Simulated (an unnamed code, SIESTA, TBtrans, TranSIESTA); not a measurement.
# Green-function transport: 2 layers of graphene between Cu(111) leads, 3.35 Å off each face (relaxed at zero bias, lead layers held)

Which level of theory is enough for the transmission of 2 layers of graphene between Cu(111) leads, 3.35 Å off each face (relaxed at zero bias, lead layers held)? The current runs along the third cell vector; the first and last atoms are layers of the leads.

Calculated with SIESTA 5.4.2, the unnamed code, TranSIESTA 5.4.2 and TBtrans 5.4.2; PBE, numerical atomic orbitals (DZP), PseudoDojo norm-conserving files converted to PSML; other levels are named step by step, in the first sound run; inputs show where later runs differ.

In doubt: a PseudoDojo file used here is known to give poor structures and forces (step 2), which bears on pressures, cells, forces and phonons.

## (1) The starting structure

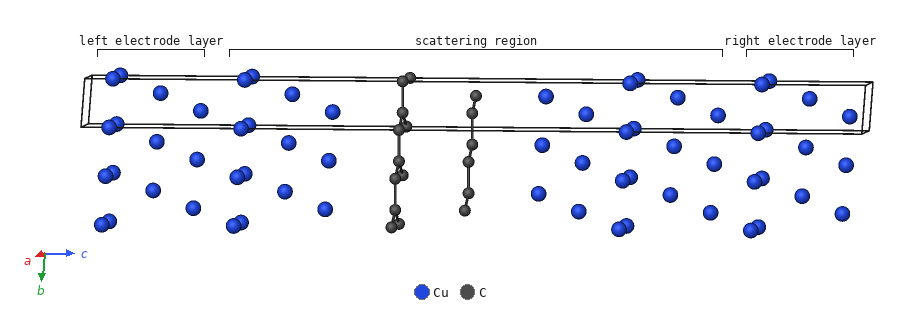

Start, viewed from the side, with the c axis across the page; copper blue, carbon dark grey. 1×3×1 cells are drawn. Bonds to atoms that aren't drawn are left out. Some periodic images of atoms are drawn too.

The cell holds 18 atoms: 14 Cu and 4 C. Its edges and angles: a = 2.574 Å, b = 2.574 Å, c = 37.350 Å, α = 90.0°, β = 90.0°, γ = 60.0°. Regions: left electrode layer, 3 atoms (3 Cu); scattering region, 12 atoms (8 Cu and 4 C); right electrode layer, 3 atoms (3 Cu). The structure's axis is c.

## (2) Relaxation with the leads held

Contact distances set the coupling to the leads, so they are relaxed before any transport step; the lead layers are held so that they stay copies of the electrode cell.

File RELAX.fdf:

```
SystemLabel RELAX
NumberOfAtoms 18
NumberOfSpecies 2
%block ChemicalSpeciesLabel
  1 29 Cu
  2 6 C
%endblock ChemicalSpeciesLabel
LatticeConstant 1.0 Ang
%block LatticeVectors
  2.573869 0.000000 0.000000
  1.286934 2.229036 0.000000
  0.000000 0.000000 37.350215
%endblock LatticeVectors
AtomicCoordinatesFormat Ang
%block AtomicCoordinatesAndAtomicSpecies
  0.000000 0.000000 1.050777 1
  1.286934 0.743012 3.152332 1
  2.573869 1.486024 5.253887 1
  0.000000 0.000000 7.355442 1
  1.286934 0.743012 9.456997 1
  2.573869 1.486024 11.558552 1
  2.573869 1.486024 14.908552 2
  0.000000 0.000000 14.908552 2
  1.286934 0.743012 18.238552 2
  2.573869 1.486024 18.238552 2
  1.286934 0.743012 21.588552 1
  2.573869 1.486024 23.690107 1
  0.000000 0.000000 25.791662 1
  1.286934 0.743012 27.893217 1
  2.573869 1.486024 29.994772 1
  0.000000 0.000000 32.096327 1
  1.286934 0.743012 34.197882 1
  2.573869 1.486024 36.299437 1
%endblock AtomicCoordinatesAndAtomicSpecies
XC.Functional GGA
XC.Authors PBE
PAO.BasisSize DZP
PAO.EnergyShift 0.01 Ry
PAO.SplitNorm 0.15
Mesh.Cutoff 300 Ry
ElectronicTemperature 800 K
Spin non-polarized
MaxSCFIterations 70
SCF.MustConverge true
SCF.DM.Tolerance 0.0002
SCF.H.Tolerance 0.002 eV
SCF.Mixer.Method Pulay
SCF.Mixer.Weight 0.05
SCF.Mixer.History 10
WriteMullikenPop 1
%block kgrid.MonkhorstPack
  10 0 0 0.0
  0 10 0 0.0
  0 0 2 0.0
%endblock kgrid.MonkhorstPack
Diag.ParallelOverK true
MD.TypeOfRun Broyden
MD.Steps 40
MD.MaxForceTol 0.05 eV/Ang
MD.MaxDispl 0.15 Ang
Geometry.Must.Converge false
WriteForces true
WriteMDXmol true
%block Geometry.Constraints
  atom [1 -- 3]
  atom [16 -- 18]
%endblock Geometry.Constraints
```

Started as:

```console
$ OMP_NUM_THREADS=1 mpirun -n 8 siesta RELAX.fdf > relax.out
```

Numbers of over 12 decimals in the logs are rounded to 6 here.

Output:

```text
[set-up: chosen lines alone; mixer, timer, moment and ruler lines and repeats of a warning are left out throughout]
                           *  WELCOME TO SIESTA  *
reinit: Reading from file RELAX.fdf
reinit: System Label: RELAX
Semicore shell(s) with  8 electrons included in the valence for Cu
%block PAO.Basis                 # Define Basis set
# WARNING: This information might be incomplete!
Cu                    5                    # Species label, number of l-shells
 n=3   0   1                         # n, l, Nzeta
   2.152
   1.000
 n=4   0   2                         # n, l, Nzeta
   6.292      4.520
   1.000      1.000
 n=3   1   1                         # n, l, Nzeta
   2.384
   1.000
 n=4   1   1                         # n, l, Nzeta
   6.292
   1.000
 n=3   2   2                         # n, l, Nzeta
   4.057      2.474
   1.000      1.000
C                     2                    # Species label, number of l-shells
 n=2   0   2                         # n, l, Nzeta
   4.484      3.048
   1.000      1.000
 n=2   1   2 P   1                   # n, l, Nzeta, Polarization, NzetaPol
   5.436      3.692
   1.000      1.000
%endblock PAO.Basis
siesta: System type = bulk
initatomlists: Number of atoms, orbitals, and projectors:     18   318   284
redata: Spin configuration                          = none
redata: Mesh Cutoff                                 =   300.0000 Ry
redata: Max. number of SCF Iter                     =       70
Total number of electrons:   282.000000
siesta: k-grid: Number of k-points = 116
  [ 1 -- 3 ]
  [ 16 -- 18 ]
                        Begin Broyden opt. move =      0
Attempting to read DM from file... Failed...
InitMesh: MESH = 24 x 24 x 400 = 230400
InitMesh: Mesh cutoff (required, used) =   300.000   316.983 Ry
[...]
iscf     Eharris(eV)        E_KS(eV)     FreeEng(eV)     dDmax    Ef(eV) dHmax(eV)
   scf:    1   -60774.951828   -68855.471977   -68856.057215  2.708971  3.284792719.465420
   scf:    2   466043.249434    93136.203865    93136.134732 48.158796  4.372903**********
   scf:    3   -18210.614924   -67736.711465   -67736.881618 48.616133  2.270407866.020328
   scf:    4   -70295.034592   -72418.038340   -72418.282843  1.550164  1.103070147.413825
   scf:    5   -71550.825137   -72257.792427   -72257.967756  0.381255  0.458265243.194015
   scf:    6   -72453.615244   -72743.234514   -72743.382014  0.277040  0.238886101.714869
   scf:    7   -72572.605925   -72702.230416   -72702.345771  0.100421  0.230142121.602634
   scf:    8   -72846.165176   -72784.086888   -72784.216105  0.206961 -0.170415 89.495902
   scf:    9   -72722.868759   -72760.587051   -72760.705645  0.261971 -0.530000118.976576
   scf:   10   -72542.277924   -72667.192199   -72667.285872  0.257428 -1.010035157.164619
   scf:   11   -72874.600937   -72783.584175   -72783.684548  0.144958 -1.390335 99.745978
   scf:   12   -72893.696656   -72864.287223   -72864.369992  0.066808 -1.547734 22.834500
[... 159 or more further cycles, with the geometry moves between them ...]
   scf:    3   -72927.733948   -72869.709178   -72869.784553  3.824513 -1.656756  2.704273
   scf:    4   -72869.681196   -72869.726347   -72869.801675  0.001867 -1.657774  1.919709
   scf:    5   -72869.745730   -72869.753753   -72869.829109  0.000855 -1.657871  1.320006
   scf:    6   -72869.755945   -72869.755546   -72869.831057  0.000372 -1.656788  1.234109
   scf:    7   -72869.757909   -72869.756796   -72869.832375  0.000256 -1.656243  1.137190
   scf:    8   -72869.763303   -72869.760335   -72869.836090  0.000417 -1.654815  0.831624
   scf:    9   -72869.761869   -72869.761125   -72869.836945  0.000148 -1.654230  0.746791
   scf:   10   -72869.765098   -72869.763730   -72869.839916  0.000765 -1.651169  0.305016
mix: Pulay -- inversion failed, > SVD [rank/size] 4 / 9
   scf:   11   -72869.763984   -72869.763866   -72869.840092  0.000089 -1.650866  0.250089
   scf:   12   -72869.763843   -72869.764043   -72869.840493  0.000438 -1.649194  0.007478
   scf:   13   -72869.764047   -72869.764045   -72869.840495  0.000042 -1.649214  0.003116
   scf:   14   -72869.764033   -72869.764039   -72869.840495  0.000039 -1.649169  0.000713
SCF Convergence by DM+H criterion
max |DM_out - DM_in|         :     0.0000388389
max |H_out - H_in|      (eV) :     0.0007129907
SCF cycle converged after 14 iterations
[...]
siesta: E_KS(eV) =           -72869.7640
[...]
Max    0.049209    constrained
[...]
outcoor: Relaxed atomic coordinates (Ang):
[...]
siesta: Final energy (eV):
siesta:  Band Struct. =  -10115.981477
siesta:       Kinetic =   33548.657149
siesta:       Hartree =  117218.834552
siesta:         Edftu =       0.000000
siesta:       Eso     =       0.000000
siesta:    Ext. field =       0.000000
siesta:         Exch. =   -8640.787268
siesta:         Corr. =    -466.725023
siesta:     Bulk bias =       0.000000
siesta:   Exch.-corr. =   -9107.512291
siesta:  Ion-electron = -268671.942188
siesta:       Ion-ion =   54142.198740
siesta:       Ekinion =       0.000000
siesta: D3 dispersion =       0.000000
siesta:         Total =  -72869.764039
siesta:         Fermi =      -1.649169
[...]
WARNING: BASIS_ENTHALPY and BASIS_HARRIS_ENTHALPY files are deprecated. They will be removed in future releases.
[...]
Mulliken Atomic Populations:
Atom #   charge [q] valence [e]  Species
     1     0.000583   18.999417  Cu
     2    -0.000727   19.000727  Cu
     3     0.001299   18.998701  Cu
     4    -0.002317   19.002317  Cu
     5    -0.071340   19.071340  Cu
     6     0.039813   18.960187  Cu
     7     0.012010    3.987990  C
     8     0.020720    3.979280  C
     9     0.009133    3.990867  C
    10     0.023430    3.976570  C
    11     0.033172   18.966828  Cu
    12    -0.064474   19.064474  Cu
    13    -0.002357   19.002357  Cu
    14     0.000171   18.999829  Cu
    15     0.001555   18.998445  Cu
    16     0.000392   18.999608  Cu
    17    -0.000825   19.000825  Cu
    18    -0.000236   19.000236  Cu
--------------------
 Total     0.000000
[...]
Job completed
Job completed
```

Relaxation path:

```csv
step,energy less that of the first step (eV)
1,0.0000
2,-0.0014
3,-0.0041
4,-0.0168
5,-0.0173
6,-0.0166
7,-0.0232
8,-0.0233
9,-0.0265
10,-0.0280
11,-0.0306
```

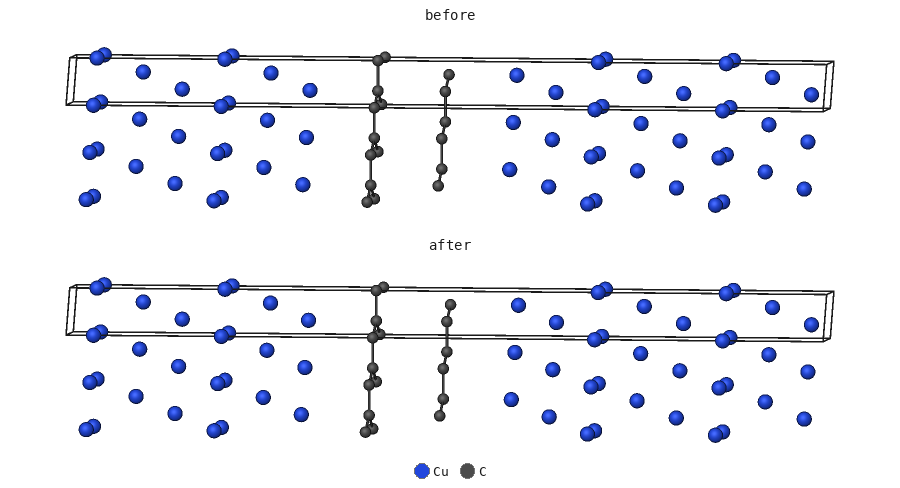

Before and after, at one scale. Bonds to atoms that aren't drawn are left out.

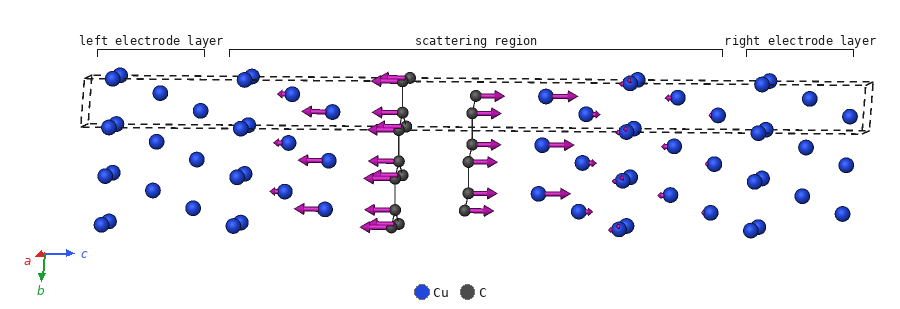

Displacements in the relaxation, exaggerated; the longest in the cell stands for 0.08 Å. Bonds to atoms that aren't drawn are left out. 1×3×1 cells are drawn. Some periodic images of atoms are drawn too.

The atoms that moved most (Å):

```csv
atom,dx,dy,dz,length
C8,0.000,0.000,-0.082,0.082
C7,0.000,0.000,-0.079,0.079
Cu11,-0.002,-0.001,0.078,0.078
Cu6,-0.001,-0.001,-0.075,0.075
C10,0.000,0.000,0.074,0.074
C9,0.000,0.000,0.074,0.074
Cu5,0.000,0.000,-0.027,0.027
Cu12,0.000,0.000,0.024,0.024
```

This step gave:

* free energy: -72869.8405 eV
* Fermi energy: -1.649 eV
* orbitals: 318
* largest force component on a free atom: 0.04921 eV/Å
* geometry steps: 12

The path lists 11 of the run's 12 geometries; the energy of the last one is missing from the table. From the first geometry to the last the energy changes by -0.0318 eV.

## (3) The same cell by plane waves

This step: PBE, plane waves with PAW; transmission by layers (unnamed code).

Plane waves have no basis tied to the atoms, so this run checks the orbital bases from outside. It uses PAW potentials and a periodic cell whose end atoms stand for the leads. Level: PBE, plane waves with PAW; transmission by layers.

File input.yaml:

```yaml
crystal:
  lattice:
    - [2.5738686835, 0.0, 0.0]
    - [1.2869343418, 2.2290356659, 0.0]
    - [0.0, 0.0, 37.3502147381]
  atoms:
    - { symbol: Cu, position: [0.0, 0.0, 0.0281330913] }
    - { symbol: Cu, position: [0.3333331756, 0.3333333833, 0.0843993006] }
    - { symbol: Cu, position: [0.6666667398, 0.6666667668, 0.1406655099] }
    - { symbol: Cu, position: [-1.37813e-05, -1.0201e-06, 0.1970618715] }
    - { symbol: Cu, position: [0.3333136977, 0.3333084858, 0.2524694268] }
    - { symbol: Cu, position: [0.6663375919, 0.6663396358, 0.3074502747] }
    - { symbol: C, position: [0.6666638398, 0.6666578405, 0.3970473243] }
    - { symbol: C, position: [-3.3844e-06, -9.5678e-06, 0.39697115] }
    - { symbol: C, position: [0.3333372166, 0.3333376506, 0.4902848179] }
    - { symbol: C, position: [0.6666706284, 0.6666713985, 0.4903055377] }
    - { symbol: Cu, position: [0.3329256788, 0.3329216898, 0.5800962406] }
    - { symbol: Cu, position: [0.6667658891, 0.6667598559, 0.6349117988] }
    - { symbol: Cu, position: [0.000483341, 0.0004774078, 0.6901659424] }
    - { symbol: Cu, position: [0.3333941274, 0.3337379189, 0.7462473027] }
    - { symbol: Cu, position: [0.6666702599, 0.6666643045, 0.8028107041] }
    - { symbol: Cu, position: [0.0, 0.0, 0.8593344705] }
    - { symbol: Cu, position: [0.3333331756, 0.3333333833, 0.9156006798] }
    - { symbol: Cu, position: [0.6666667398, 0.6666667668, 0.9718668892] }
kpoints:
  mp_grid: { grid: [10, 10, 1] }
hamiltonian:
  xc: pbe
scf:
  occupations: { method: fermi_dirac, width: 0.05 }
output:
  transmission: { leads: [[0, 3]], e_range: [-1.0, 1.0], de: 0.04, kmesh: [20, 20] }
  write_potential: true
  write_density: true
  volumetric_format: npy
```

Started as:

```console
$ dft run input.yaml --threads 8 --pin off --max-ram 16384MiB --backend cpu --events-out ev --progress --plain --runs-dir out
```

Output:

```text
Engine: dft, x86_64-unknown-linux-gnu
Pseudopotentials: kind: paw
Pseudopotential: Cu, paw, valence charge 19, recommended cutoff 420 eV (normal), Cu.paw
Pseudopotential: C, paw, valence charge 4, recommended cutoff 420 eV (normal), C.paw
Functional definition: PBE
  parameter kappa = 0.804
  parameter beta = 0.066725
  exchange = pbe_x(kappa = kappa, mu = beta*pi^2/3)
  correlation = pbe_c(beta = beta)
Crystal: 18 atoms, lattice volume = 214.287 Å³
Basis set: ecut = 420 eV, 4271 PW (Γ)
Bands: 170, of which v1, the nominal top of the filled ones, is band 141 counted from 1 (140 counted from 0)
Symmetry: 1 space group operations
Space group: P1 (ITA 1), of the structure as read, at distance tolerance 6.0e-5 Å
k-points: 52 of 100 (time reversal used)
Non-local potential: Cu, projectors of the file, l = 0: 3, l = 1: 2, l = 2: 3, l = 3: 1
Non-local potential: C, projectors of the file, l = 0: 2, l = 1: 2, l = 2: 1
PAW form: soft (Blöchl's): semilocal exchange-correlation on the pseudo side does not see the compensation charge
PAW one-centre angular grid: Cu, 590 points (default); XC on 64 Gauss nodes
PAW one-centre angular grid: C, 110 points (default); XC on 64 Gauss nodes
Initial density: superposition of atomic densities (neutral atoms: chi_scale 0, normalization atom), corrected by the library's trained network
Initial wavefunctions: pseudopotential atomic-orbital guess
Functional: x = pbe(κ = 0.804, μ = 0.219515), c = pbe(β = 0.066725)
SCF iter   1: F=—  HF=-93754.700775 eV  |F-HF|=—  |Δ(HF+E_count)|=         —  Δρ=3.23e-3  dr2=9.77e-2  ethr=1.77e-3  ⟨swp⟩=4.7  Hψ=26173  notcnv=0  defer=673
preconditioner: auto → LDOS  [metal: Δε(μ)=0.106 eV  Ē_g=9.845 eV  σ=0.050 eV  W_gap=0.43  n_scr=62 (ndim 8)  ℏωp=33.1 eV  f_vac=0.075  D(μ)=4.32/eV (n_scr^D=22)  β→1.0]
SCF iter   2: F=—  HF=-93754.700246 eV  |F-HF|=—  |Δ(HF+E_count)|=   5.28e-4  Δρ=2.54e-3  dr2=1.12e-1  ethr=3.46e-5  ⟨swp⟩=2.0  Hψ=14834  notcnv=0  defer=888
SCF iter   3: F=—  HF=-93754.696375 eV  |F-HF|=—  |Δ(HF+E_count)|=   3.87e-3  Δρ=1.67e-3  dr2=1.03e-2  ethr=3.46e-5  ⟨swp⟩=2.0  Hψ=12405  notcnv=0  defer=888
SCF iter   4: F=—  HF=-93754.695811 eV  |F-HF|=—  |Δ(HF+E_count)|=   5.64e-4  Δρ=9.78e-4  dr2=6.97e-3  ethr=3.64e-6  ⟨swp⟩=2.0  Hψ=12864  notcnv=0  defer=839
SCF iter   5: F=—  HF=-93754.695434 eV  |F-HF|=—  |Δ(HF+E_count)|=   3.77e-4  Δρ=1.63e-4  dr2=1.22e-3  ethr=2.47e-6  ⟨swp⟩=1.2  Hψ=7941  notcnv=0  defer=839
SCF iter   6: F=—  HF=-93754.695393 eV  |F-HF|=—  |Δ(HF+E_count)|=   4.09e-5  Δρ=1.84e-4  dr2=5.53e-5  ethr=4.32e-7  ⟨swp⟩=1.1  Hψ=7967  notcnv=0  defer=839
SCF iter   7: F=—  HF=-93754.695076 eV  |F-HF|=—  |Δ(HF+E_count)|=   3.18e-4  Δρ=4.73e-5  dr2=6.34e-5  ethr=1.96e-8  ⟨swp⟩=2.0  Hψ=14394  notcnv=0  defer=839
SCF iter   8: F=—  HF=-93754.695074 eV  |F-HF|=—  |Δ(HF+E_count)|=   1.93e-6  Δρ=1.51e-5  dr2=4.04e-6  ethr=1.96e-8  ⟨swp⟩=1.1  Hψ=7825  notcnv=0  defer=839
SCF iter   9: F=—  HF=-93754.695074 eV  |F-HF|=—  |Δ(HF+E_count)|=   6.12e-8  Δρ=8.54e-6  dr2=1.26e-7  ethr=1.43e-9  ⟨swp⟩=1.6  Hψ=8227  notcnv=0  defer=839
SCF iter  10: F=-93754.695074 eV  HF=-93754.695074 eV  |F-HF|=2.73e-8  |Δ(HF+E_count)|=   1.57e-9  Δρ=3.65e-6  dr2=4.07e-8  ethr=3.55e-11  ⟨swp⟩=8.6  Hψ=31184  notcnv=0
SCF 1 converged in 10 iterations: F = -93754.695074 eV  dr2 = 4.07e-8
  greatest PAW one-centre occupation: 1.000 electrons in one spin orbital (limit 2), on the Cu atom at site 5 (counted from 0), in its partial waves of l = 0
transmission: 977 of 9696 steps passed
transmission: 1946 of 9696 steps passed
[...]
transmission: 9696 of 9696 steps passed
SCF converged after 10 iterations
Free energy (F): -93754.695074 eV
Harris-Foulkes:  -93754.695074 eV  (|F-HF|=2.73e-8)
Internal energy: -93754.655354 eV  (E = F + TS)
E sigma→0 (E₀):  -93754.675214 eV
Entropy (-TS):   -0.039720 eV (-2.207 meV/atom)
Fermi energy:    13.923618 eV
--- Per-component energies (eV) ---
  E_band       = -5686.992112
  E_kinetic    = 4544.651751
  E_local      = -249077.600914  (includes V_loc(G=0)·N_el)
  E_nonlocal   = 5569.992909
  E_hartree    = 120742.438947
  E_xc         = -1438.219185
  E_vxc        = -1845.609417  (∫ρ·V_xc dr)
  E_paw        = -23682.751425  (= ΣΔE_a)
  E_vpaw       = -6363.392532  (= ΣTr[D̂ρ^β])
  E_aug_tail   = 0.003558  (compensation charges beyond the density's cutoff)
  E_ewald      = 49586.829006
  E_smearing   = -0.039720  (= −TS)
  E_closure    = -0.000000  (closes the sum)
  Σ components = -93754.695074   (vs F -93754.695074, Δ=0.00e0)
--- Band table (eV; the first three rows and the last of 52) ---
  k-point 0: bands = [... 137 lower, 12.1482, 12.2357, 12.2357, 12.3060, 12.3063, 12.3463, 12.3465, 12.3652, ... 25 higher]
  k-point 1: bands = [... 137 lower, 12.1556, 12.2431, 12.2541, 12.3138, 12.3546, 12.3742, 12.4497, 12.7034, ... 25 higher]
  k-point 2: bands = [... 137 lower, 12.2577, 12.3307, 12.3736, 12.3951, 12.4018, 12.6976, 13.0660, 13.5278, ... 25 higher]
  k-point 51: bands = [... 137 lower, 14.0878, 14.3508, 14.5874, 14.6705, 14.8593, 14.8886, 15.0463, 15.1030, ... 25 higher]
--- Transmission ---
  basis      : 55 plane waves across, 48 finite elements along
  points     : 202, standing for a mesh of 20 x 20
  energies   : 51 from -1.000000 to 1.000000 eV about the Fermi level, 0.040000 eV apart; the leads are filled to 0.000000 eV, and channels, transmission and decay are at 0.000000 eV
  crystal 0  : Cu3, at the sites [0, 3], period 6.3059 Å, over 16.82 Å; its Hamiltonian steps by up to 1070.4 meV: too much for a lead, lay more layers or, if its atoms are ordered, name the step of that order
    offset         : up to 0.0791 Å between an atom of the period and one for which it stands
    channels       : 8.025000e-1 a spin
    conductance    : none, the energies end too early or step too widely for 300 K: set another output.transmission.e_range or a lower de, or, where they end at an eighth of basis.ecutwfc, a higher one
    slowest decay  : 0.0551 /Å at (0.0500, 0.1000)
  junction   : crystal 0 to crystal 0, 5.61 to 36.65 Å
    transmission   : 7.952710e-4 a spin
    conductance    : none, the energies end too early or step too widely for 300 K: set another output.transmission.e_range or a lower de, or, where they end at an eighth of basis.ecutwfc, a higher one
```

It took 2.3 min on 8 threads; peak memory 2.5 GiB.

Numbers from this step:

| Quantity | Value |
| --- | --- |
| free energy | -93754.6951 eV |
| transmission at the Fermi level | 7.95e-4 |

One spin. Transmission against energy, zero at the Fermi level:

```csv
energy (eV),transmission
-1.000,6.1e-4
-0.800,6.4e-4
-0.600,6.6e-4
-0.400,7.0e-4
-0.200,7.7e-4
0.000,8.0e-4
0.200,8.9e-4
0.400,0.00131
0.600,0.00512
0.800,0.0754
0.880,0.0876
1.000,0.0544
```

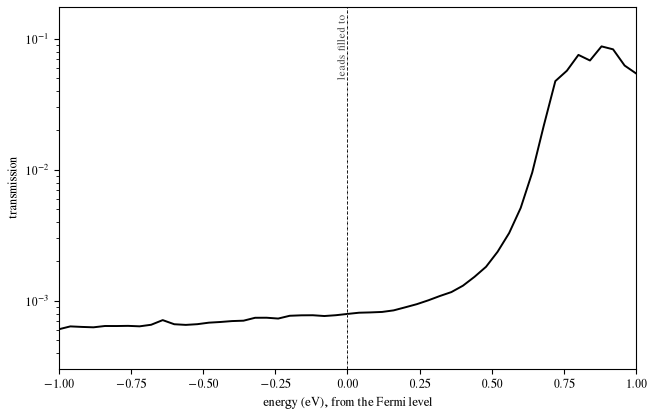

Transmission, plotted against energy.

One spin. The open channels of the lead by energy, zero at the Fermi level:

```csv
energy (eV),open channels of the lead
-1.000,0.618
-0.800,0.682
-0.600,0.713
-0.400,0.728
-0.200,0.802
0.000,0.802
0.200,0.787
0.400,0.818
0.600,0.877
0.800,0.848
1.000,0.802
```

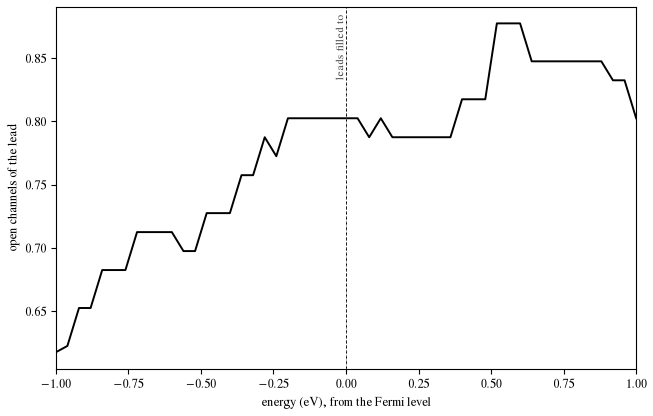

Open channels of the lead against energy.

The transmission at the Fermi level is 8.0e-4.

(Part 1 of 5 ends here.)

[Logs are printed without paths, hosts, clocks, repeated set-up lines and the standing remarks that a program may print on its own settings, such as how far it seeks lower states.]

[Hosts, paths, dates, database ids (printed as entryN), source tags and the programs' standing remarks are cut or masked in the printed files.]

[The hand estimate by Mott's formula is printed only where it lies within 25 % of the full integral.]
